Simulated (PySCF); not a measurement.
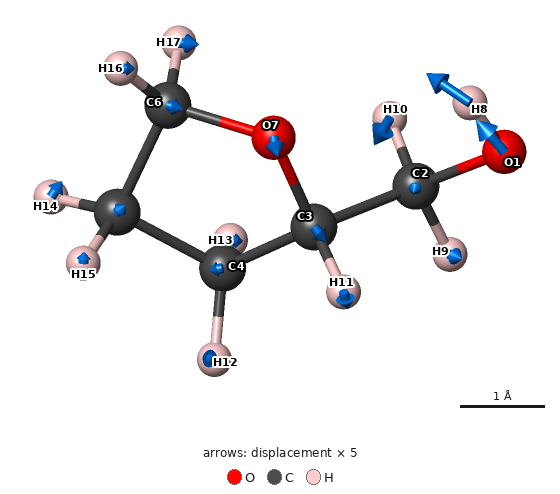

This is a relaxation of C5H10O2. The starting structure is drawn; blue arrows show the displacements, 5 times their true length. The two geometries are superimposed by the best rigid fit.

The picture is a ball-and-stick view, seen at a tilt.

The start comes from GFN2-xTB. Its atoms were then displaced at random by about 0.01 Å.

Method: PBE0-D3(BJ)/def2-TZVP geometry optimisation, gas phase in PySCF. 

> What happened in the run?

After 6 geometry steps the energy has fallen by 11.9 kJ/mol. An H atom moves most after the best rigid fit: 0.13 Å. Largest moves by element: H 0.13 Å, O 0.11 Å, C 0.05 Å. Among the contacts that change: C–C 1.491 → 1.532 Å, H–O 0.998 → 0.964 Å, C–C 1.544 → 1.513 Å, C–H 1.117 → 1.095 Å. Among the angles between lasting bonds that change: C–C–H 107.2° → 110.4°, C–C–H 113.2° → 110.0°, H–C–H 110.3° → 107.6°. The run took 3.8 min on 2 threads of Intel(R) Xeon(R) Platinum 8375C CPU @ 2.90GHz (shared host).
